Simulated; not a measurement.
## Run report: SiNH4F, molecular dynamics (part 1 of 4)

SiNH4F, computed with RKS B3LYP/def2-SVP.

It belongs to a series of runs on one base structure; here: dynamics from the start. Figures and captions count atoms from 1; the log counts them from 0 in places.

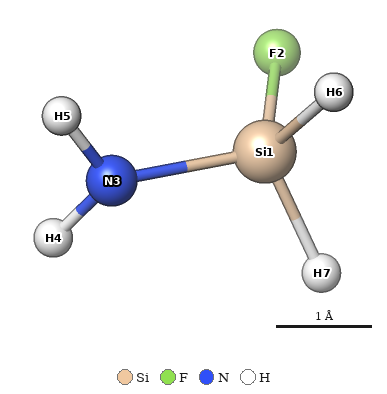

The input geometry (ball-and-stick view, seen at a tilt; atoms are numbered from 1 in the order of the input).

### Input
```yaml
crystal:
  periodic: [false, false, false]
  atoms:
    - { symbol: Si, position_ang: [0.044004, 5.3e-05, -0.045347] }
    - { symbol: F, position_ang: [0.010032, -0.001361, 1.589839] }
    - { symbol: "N", position_ang: [1.620548, 0.000161, -0.714659] }
    - { symbol: H, position_ang: [2.193206, -0.838274, -0.721537] }
    - { symbol: H, position_ang: [2.193869, 0.838156, -0.719916] }
    - { symbol: H, position_ang: [-0.644014, 1.244364, -0.469896] }
    - { symbol: H, position_ang: [-0.644746, -1.243098, -0.472084] }
basis:
  gaussian: { orbitals: def2-SVP }
hamiltonian:
  xc: b3lyp
md:
  timestep: 0.5
  n_steps: 300
  ensemble: nve
  temperature: 100.0
  initial_velocities: maxwell_boltzmann
  seed: 405493
```

Run on 1 thread of Arm Neoverse V1, 24 GiB of memory available, shared host.

Launched with:
```bash
dft run input.yaml --threads 1 --pin off --max-ram 2048MiB --backend cpu --events-out ev --progress --plain --runs-dir out
```

### Output
```
Engine: dft, aarch64-unknown-linux-gnu
Functional definition: B3LYP
  parameter a0 = 0.2
  parameter ax = 0.72
  parameter ac = 0.81
  exchange = (1 - a0 - ax)*slater_x + ax*b88_x + a0*exact_x
  correlation = (1 - ac)*vwn_rpa_c + ac*lyp_c
686 factors; integrals over basis functions are off by at most 4.6e-4 eV
mean field evaluation 1: about -12140.3234 eV, gradient 5.9e1 eV
mean field evaluation 2: about -12131.1105 eV, gradient 8.6e1 eV
mean field evaluation 4: about -12146.6785 eV, gradient 3.3e0 eV
mean field evaluation 8: about -12146.7019 eV, gradient 1.7e-2 eV
mean field -12146.70186309 eV, -446.3830601384 hartree, gradient 5.5e-5 eV, S^2 0.000000; 0 other end points of the search recorded, 0 dependent functions left out
the calculation of the forces begins
reference -12146.70207497 eV, -446.3830679247 hartree; 17, 17 occupied and 49, 49 virtual orbitals, 686 factors
md step     0: t =     0.00 fs  T =   100.0 K  F+E_penalty+E_count = -12146.70186309 eV  E_kin = 0.064630 eV  conserved = -12146.63723309 eV  (22 SCF iters)
these checks for a lower state are left out or cut short: starts, cluster_reference, orbital_swaps, neighbouring_geometries, increment
686 factors; integrals over basis functions are off by at most 4.6e-4 eV
mean field evaluation 16: about -12146.6984 eV, gradient 4.7e-2 eV
mean field -12146.69840738 eV, -446.3829331432 hartree, gradient 5.2e-5 eV, S^2 0.000000; 0 other end points of the search recorded, 0 dependent functions left out
the calculation of the forces begins
reference -12146.69861990 eV, -446.3829409531 hartree; 17, 17 occupied and 49, 49 virtual orbitals, 686 factors
md step     1: t =     0.50 fs  T =    94.8 K  F+E_penalty+E_count = -12146.69840738 eV  E_kin = 0.061289 eV  conserved = -12146.63711796 eV  (24 SCF iters)
[... from here on the SCF iterations and repeated set-up lines of each step are left out, up to the last step ...]
md step     2: t =     1.00 fs  T =    81.6 K  F+E_penalty+E_count = -12146.68963460 eV  E_kin = 0.052749 eV  conserved = -12146.63688536 eV  (24 SCF iters)
md step     3: t =     1.50 fs  T =    65.7 K  F+E_penalty+E_count = -12146.67910023 eV  E_kin = 0.042465 eV  conserved = -12146.63663556 eV  (22 SCF iters)
md step     4: t =     2.00 fs  T =    53.0 K  F+E_penalty+E_count = -12146.67069109 eV  E_kin = 0.034234 eV  conserved = -12146.63645677 eV  (22 SCF iters)
md step     5: t =     2.50 fs  T =    47.7 K  F+E_penalty+E_count = -12146.66721869 eV  E_kin = 0.030815 eV  conserved = -12146.63640325 eV  (21 SCF iters)
md step     6: t =     3.00 fs  T =    51.1 K  F+E_penalty+E_count = -12146.66952761 eV  E_kin = 0.033037 eV  conserved = -12146.63649015 eV  (21 SCF iters)
md step     7: t =     3.50 fs  T =    61.2 K  F+E_penalty+E_count = -12146.67624977 eV  E_kin = 0.039558 eV  conserved = -12146.63669146 eV  (22 SCF iters)
md step     8: t =     4.00 fs  T =    73.2 K  F+E_penalty+E_count = -12146.68423313 eV  E_kin = 0.047291 eV  conserved = -12146.63694221 eV  (21 SCF iters)
md step     9: t =     4.50 fs  T =    81.2 K  F+E_penalty+E_count = -12146.68959634 eV  E_kin = 0.052448 eV  conserved = -12146.63714830 eV  (24 SCF iters)
md step    10: t =     5.00 fs  T =    80.5 K  F+E_penalty+E_count = -12146.68922394 eV  E_kin = 0.052011 eV  conserved = -12146.63721255 eV  (24 SCF iters)
md step    11: t =     5.50 fs  T =    69.9 K  F+E_penalty+E_count = -12146.68226054 eV  E_kin = 0.045180 eV  conserved = -12146.63708091 eV  (24 SCF iters)
md step    12: t =     6.00 fs  T =    52.8 K  F+E_penalty+E_count = -12146.67088600 eV  E_kin = 0.034096 eV  conserved = -12146.63679000 eV  (24 SCF iters)
md step    13: t =     6.50 fs  T =    35.9 K  F+E_penalty+E_count = -12146.65967334 eV  E_kin = 0.023196 eV  conserved = -12146.63647753 eV  (22 SCF iters)
md step    14: t =     7.00 fs  T =    26.5 K  F+E_penalty+E_count = -12146.65345152 eV  E_kin = 0.017135 eV  conserved = -12146.63631648 eV  (21 SCF iters)
md step    15: t =     7.50 fs  T =    28.3 K  F+E_penalty+E_count = -12146.65469084 eV  E_kin = 0.018289 eV  conserved = -12146.63640227 eV  (21 SCF iters)
md step    16: t =     8.00 fs  T =    39.3 K  F+E_penalty+E_count = -12146.66207761 eV  E_kin = 0.025395 eV  conserved = -12146.63668262 eV  (22 SCF iters)
md step    17: t =     8.50 fs  T =    53.1 K  F+E_penalty+E_count = -12146.67129424 eV  E_kin = 0.034298 eV  conserved = -12146.63699636 eV  (22 SCF iters)
md step    18: t =     9.00 fs  T =    62.3 K  F+E_penalty+E_count = -12146.67744394 eV  E_kin = 0.040260 eV  conserved = -12146.63718404 eV  (24 SCF iters)
md step    19: t =     9.50 fs  T =    62.4 K  F+E_penalty+E_count = -12146.67750005 eV  E_kin = 0.040325 eV  conserved = -12146.63717493 eV  (23 SCF iters)
md step    20: t =    10.00 fs  T =    53.3 K  F+E_penalty+E_count = -12146.67145737 eV  E_kin = 0.034458 eV  conserved = -12146.63699934 eV  (24 SCF iters)
md step    21: t =    10.50 fs  T =    39.0 K  F+E_penalty+E_count = -12146.66193586 eV  E_kin = 0.025189 eV  conserved = -12146.63674736 eV  (22 SCF iters)
md step    22: t =    11.00 fs  T =    25.2 K  F+E_penalty+E_count = -12146.65281469 eV  E_kin = 0.016296 eV  conserved = -12146.63651875 eV  (22 SCF iters)
md step    23: t =    11.50 fs  T =    17.4 K  F+E_penalty+E_count = -12146.64766114 eV  E_kin = 0.011271 eV  conserved = -12146.63639022 eV  (21 SCF iters)
md step    24: t =    12.00 fs  T =    18.7 K  F+E_penalty+E_count = -12146.64849477 eV  E_kin = 0.012094 eV  conserved = -12146.63640082 eV  (21 SCF iters)
md step    25: t =    12.50 fs  T =    28.8 K  F+E_penalty+E_count = -12146.65514758 eV  E_kin = 0.018599 eV  conserved = -12146.63654817 eV  (21 SCF iters)
md step    26: t =    13.00 fs  T =    44.1 K  F+E_penalty+E_count = -12146.66530398 eV  E_kin = 0.028516 eV  conserved = -12146.63678830 eV  (22 SCF iters)
md step    27: t =    13.50 fs  T =    59.1 K  F+E_penalty+E_count = -12146.67522123 eV  E_kin = 0.038181 eV  conserved = -12146.63704002 eV  (23 SCF iters)
md step    28: t =    14.00 fs  T =    67.8 K  F+E_penalty+E_count = -12146.68103684 eV  E_kin = 0.043836 eV  conserved = -12146.63720093 eV  (24 SCF iters)
md step    29: t =    14.50 fs  T =    66.8 K  F+E_penalty+E_count = -12146.68037180 eV  E_kin = 0.043188 eV  conserved = -12146.63718427 eV  (24 SCF iters)
md step    30: t =    15.00 fs  T =    56.7 K  F+E_penalty+E_count = -12146.67363608 eV  E_kin = 0.036665 eV  conserved = -12146.63697082 eV  (24 SCF iters)
md step    31: t =    15.50 fs  T =    42.7 K  F+E_penalty+E_count = -12146.66424632 eV  E_kin = 0.027599 eV  conserved = -12146.63664770 eV  (22 SCF iters)
md step    32: t =    16.00 fs  T =    32.3 K  F+E_penalty+E_count = -12146.65723316 eV  E_kin = 0.020849 eV  conserved = -12146.63638388 eV  (22 SCF iters)
md step    33: t =    16.50 fs  T =    31.4 K  F+E_penalty+E_count = -12146.65665420 eV  E_kin = 0.020321 eV  conserved = -12146.63633357 eV  (21 SCF iters)
md step    34: t =    17.00 fs  T =    41.4 K  F+E_penalty+E_count = -12146.66327892 eV  E_kin = 0.026751 eV  conserved = -12146.63652770 eV  (21 SCF iters)
md step    35: t =    17.50 fs  T =    57.7 K  F+E_penalty+E_count = -12146.67412721 eV  E_kin = 0.037276 eV  conserved = -12146.63685103 eV  (22 SCF iters)
md step    36: t =    18.00 fs  T =    72.8 K  F+E_penalty+E_count = -12146.68419194 eV  E_kin = 0.047065 eV  conserved = -12146.63712653 eV  (24 SCF iters)
md step    37: t =    18.50 fs  T =    80.3 K  F+E_penalty+E_count = -12146.68912243 eV  E_kin = 0.051895 eV  conserved = -12146.63722772 eV  (24 SCF iters)
md step    38: t =    19.00 fs  T =    77.5 K  F+E_penalty+E_count = -12146.68719987 eV  E_kin = 0.050066 eV  conserved = -12146.63713400 eV  (24 SCF iters)
md step    39: t =    19.50 fs  T =    66.3 K  F+E_penalty+E_count = -12146.67973794 eV  E_kin = 0.042827 eV  conserved = -12146.63691052 eV  (24 SCF iters)
md step    40: t =    20.00 fs  T =    51.8 K  F+E_penalty+E_count = -12146.67012936 eV  E_kin = 0.033471 eV  conserved = -12146.63665821 eV  (23 SCF iters)
md step    41: t =    20.50 fs  T =    39.9 K  F+E_penalty+E_count = -12146.66228492 eV  E_kin = 0.025816 eV  conserved = -12146.63646940 eV  (21 SCF iters)
md step    42: t =    21.00 fs  T =    35.2 K  F+E_penalty+E_count = -12146.65916188 eV  E_kin = 0.022758 eV  conserved = -12146.63640425 eV  (21 SCF iters)
md step    43: t =    21.50 fs  T =    39.2 K  F+E_penalty+E_count = -12146.66178629 eV  E_kin = 0.025304 eV  conserved = -12146.63648214 eV  (21 SCF iters)
md step    44: t =    22.00 fs  T =    49.9 K  F+E_penalty+E_count = -12146.66893308 eV  E_kin = 0.032253 eV  conserved = -12146.63668039 eV  (22 SCF iters)
md step    45: t =    22.50 fs  T =    62.8 K  F+E_penalty+E_count = -12146.67750051 eV  E_kin = 0.040565 eV  conserved = -12146.63693541 eV  (22 SCF iters)
md step    46: t =    23.00 fs  T =    71.8 K  F+E_penalty+E_count = -12146.68354343 eV  E_kin = 0.046391 eV  conserved = -12146.63715214 eV  (23 SCF iters)
md step    47: t =    23.50 fs  T =    72.0 K  F+E_penalty+E_count = -12146.68378738 eV  E_kin = 0.046558 eV  conserved = -12146.63722932 eV  (24 SCF iters)
md step    48: t =    24.00 fs  T =    62.0 K  F+E_penalty+E_count = -12146.67718638 eV  E_kin = 0.040080 eV  conserved = -12146.63710688 eV  (24 SCF iters)
md step    49: t =    24.50 fs  T =    44.8 K  F+E_penalty+E_count = -12146.66578857 eV  E_kin = 0.028972 eV  conserved = -12146.63681684 eV  (22 SCF iters)
md step    50: t =    25.00 fs  T =    27.3 K  F+E_penalty+E_count = -12146.65416690 eV  E_kin = 0.017671 eV  conserved = -12146.63649562 eV  (22 SCF iters)
md step    51: t =    25.50 fs  T =    17.0 K  F+E_penalty+E_count = -12146.64729641 eV  E_kin = 0.010977 eV  conserved = -12146.63631987 eV  (21 SCF iters)
md step    52: t =    26.00 fs  T =    17.8 K  F+E_penalty+E_count = -12146.64788007 eV  E_kin = 0.011489 eV  conserved = -12146.63639144 eV  (18 SCF iters)
md step    53: t =    26.50 fs  T =    28.1 K  F+E_penalty+E_count = -12146.65482398 eV  E_kin = 0.018160 eV  conserved = -12146.63666369 eV  (20 SCF iters)
md step    54: t =    27.00 fs  T =    41.7 K  F+E_penalty+E_count = -12146.66392924 eV  E_kin = 0.026951 eV  conserved = -12146.63697806 eV  (21 SCF iters)
md step    55: t =    27.50 fs  T =    51.2 K  F+E_penalty+E_count = -12146.67027688 eV  E_kin = 0.033103 eV  conserved = -12146.63717395 eV  (24 SCF iters)
md step    56: t =    28.00 fs  T =    51.9 K  F+E_penalty+E_count = -12146.67069794 eV  E_kin = 0.033521 eV  conserved = -12146.63717657 eV  (24 SCF iters)
md step    57: t =    28.50 fs  T =    43.3 K  F+E_penalty+E_count = -12146.66499043 eV  E_kin = 0.027979 eV  conserved = -12146.63701111 eV  (24 SCF iters)
md step    58: t =    29.00 fs  T =    29.1 K  F+E_penalty+E_count = -12146.65560167 eV  E_kin = 0.018837 eV  conserved = -12146.63676420 eV  (22 SCF iters)
md step    59: t =    29.50 fs  T =    15.1 K  F+E_penalty+E_count = -12146.64631946 eV  E_kin = 0.009785 eV  conserved = -12146.63653450 eV  (21 SCF iters)
md step    60: t =    30.00 fs  T =     6.7 K  F+E_penalty+E_count = -12146.64072082 eV  E_kin = 0.004321 eV  conserved = -12146.63639961 eV  (20 SCF iters)
md step    61: t =    30.50 fs  T =     7.0 K  F+E_penalty+E_count = -12146.64092173 eV  E_kin = 0.004521 eV  conserved = -12146.63640098 eV  (18 SCF iters)
md step    62: t =    31.00 fs  T =    16.0 K  F+E_penalty+E_count = -12146.64690012 eV  E_kin = 0.010361 eV  conserved = -12146.63653900 eV  (23 SCF iters)
md step    63: t =    31.50 fs  T =    30.5 K  F+E_penalty+E_count = -12146.65649125 eV  E_kin = 0.019719 eV  conserved = -12146.63677215 eV  (22 SCF iters)
md step    64: t =    32.00 fs  T =    44.9 K  F+E_penalty+E_count = -12146.66606820 eV  E_kin = 0.029047 eV  conserved = -12146.63702075 eV  (22 SCF iters)
md step    65: t =    32.50 fs  T =    53.6 K  F+E_penalty+E_count = -12146.67182302 eV  E_kin = 0.034640 eV  conserved = -12146.63718300 eV  (24 SCF iters)
md step    66: t =    33.00 fs  T =    52.9 K  F+E_penalty+E_count = -12146.67136013 eV  E_kin = 0.034188 eV  conserved = -12146.63717193 eV  (24 SCF iters)
md step    67: t =    33.50 fs  T =    43.4 K  F+E_penalty+E_count = -12146.66500585 eV  E_kin = 0.028038 eV  conserved = -12146.63696751 eV  (24 SCF iters)
md step    68: t =    34.00 fs  T =    30.0 K  F+E_penalty+E_count = -12146.65604209 eV  E_kin = 0.019388 eV  conserved = -12146.63665407 eV  (22 SCF iters)
md step    69: t =    34.50 fs  T =    20.1 K  F+E_penalty+E_count = -12146.64935476 eV  E_kin = 0.012959 eV  conserved = -12146.63639609 eV  (21 SCF iters)
md step    70: t =    35.00 fs  T =    19.5 K  F+E_penalty+E_count = -12146.64891787 eV  E_kin = 0.012575 eV  conserved = -12146.63634269 eV  (21 SCF iters)
md step    71: t =    35.50 fs  T =    29.4 K  F+E_penalty+E_count = -12146.65555195 eV  E_kin = 0.019027 eV  conserved = -12146.63652448 eV  (21 SCF iters)
md step    72: t =    36.00 fs  T =    45.8 K  F+E_penalty+E_count = -12146.66646301 eV  E_kin = 0.029630 eV  conserved = -12146.63683344 eV  (22 SCF iters)
md step    73: t =    36.50 fs  T =    61.5 K  F+E_penalty+E_count = -12146.67685835 eV  E_kin = 0.039756 eV  conserved = -12146.63710222 eV  (23 SCF iters)
md step    74: t =    37.00 fs  T =    70.1 K  F+E_penalty+E_count = -12146.68248856 eV  E_kin = 0.045280 eV  conserved = -12146.63720870 eV  (24 SCF iters)
md step    75: t =    37.50 fs  T =    68.7 K  F+E_penalty+E_count = -12146.68155996 eV  E_kin = 0.044432 eV  conserved = -12146.63712775 eV  (24 SCF iters)
md step    76: t =    38.00 fs  T =    59.2 K  F+E_penalty+E_count = -12146.67519349 eV  E_kin = 0.038277 eV  conserved = -12146.63691689 eV  (23 SCF iters)
md step    77: t =    38.50 fs  T =    46.3 K  F+E_penalty+E_count = -12146.66658806 eV  E_kin = 0.029917 eV  conserved = -12146.63667084 eV  (22 SCF iters)
md step    78: t =    39.00 fs  T =    35.7 K  F+E_penalty+E_count = -12146.65955714 eV  E_kin = 0.023077 eV  conserved = -12146.63647966 eV  (22 SCF iters)
md step    79: t =    39.50 fs  T =    32.0 K  F+E_penalty+E_count = -12146.65709346 eV  E_kin = 0.020688 eV  conserved = -12146.63640510 eV  (21 SCF iters)
md step    80: t =    40.00 fs  T =    37.0 K  F+E_penalty+E_count = -12146.66036866 eV  E_kin = 0.023898 eV  conserved = -12146.63647034 eV  (21 SCF iters)
md step    81: t =    40.50 fs  T =    49.0 K  F+E_penalty+E_count = -12146.66835499 eV  E_kin = 0.031698 eV  conserved = -12146.63665702 eV  (22 SCF iters)
md step    82: t =    41.00 fs  T =    63.8 K  F+E_penalty+E_count = -12146.67812870 eV  E_kin = 0.041223 eV  conserved = -12146.63690590 eV  (22 SCF iters)
md step    83: t =    41.50 fs  T =    75.4 K  F+E_penalty+E_count = -12146.68583187 eV  E_kin = 0.048706 eV  conserved = -12146.63712538 eV  (23 SCF iters)
md step    84: t =    42.00 fs  T =    78.8 K  F+E_penalty+E_count = -12146.68812835 eV  E_kin = 0.050912 eV  conserved = -12146.63721683 eV  (24 SCF iters)
md step    85: t =    42.50 fs  T =    72.1 K  F+E_penalty+E_count = -12146.68373025 eV  E_kin = 0.046612 eV  conserved = -12146.63711799 eV  (24 SCF iters)
md step    86: t =    43.00 fs  T =    57.9 K  F+E_penalty+E_count = -12146.67429775 eV  E_kin = 0.037444 eV  conserved = -12146.63685374 eV  (24 SCF iters)
md step    87: t =    43.50 fs  T =    42.5 K  F+E_penalty+E_count = -12146.66399242 eV  E_kin = 0.027445 eV  conserved = -12146.63654781 eV  (22 SCF iters)
md step    88: t =    44.00 fs  T =    32.8 K  F+E_penalty+E_count = -12146.65755155 eV  E_kin = 0.021186 eV  conserved = -12146.63636593 eV  (21 SCF iters)
md step    89: t =    44.50 fs  T =    33.1 K  F+E_penalty+E_count = -12146.65777544 eV  E_kin = 0.021365 eV  conserved = -12146.63641086 eV  (21 SCF iters)
md step    90: t =    45.00 fs  T =    42.3 K  F+E_penalty+E_count = -12146.66398294 eV  E_kin = 0.027332 eV  conserved = -12146.63665135 eV  (22 SCF iters)
md step    91: t =    45.50 fs  T =    55.0 K  F+E_penalty+E_count = -12146.67247189 eV  E_kin = 0.035524 eV  conserved = -12146.63694778 eV  (22 SCF iters)
md step    92: t =    46.00 fs  T =    64.2 K  F+E_penalty+E_count = -12146.67861891 eV  E_kin = 0.041471 eV  conserved = -12146.63714803 eV  (24 SCF iters)
md step    93: t =    46.50 fs  T =    65.1 K  F+E_penalty+E_count = -12146.67921622 eV  E_kin = 0.042046 eV  conserved = -12146.63717052 eV  (24 SCF iters)
md step    94: t =    47.00 fs  T =    56.9 K  F+E_penalty+E_count = -12146.67377464 eV  E_kin = 0.036747 eV  conserved = -12146.63702749 eV  (24 SCF iters)
md step    95: t =    47.50 fs  T =    42.7 K  F+E_penalty+E_count = -12146.66440384 eV  E_kin = 0.027610 eV  conserved = -12146.63679426 eV  (22 SCF iters)
```

The B3LYP/def2-SVP dynamics run behind this (7 atoms in its input) took 7.9 min of wall time on one thread of Arm Neoverse V1. The machine was shared, so the time is rough. The program was a development build.
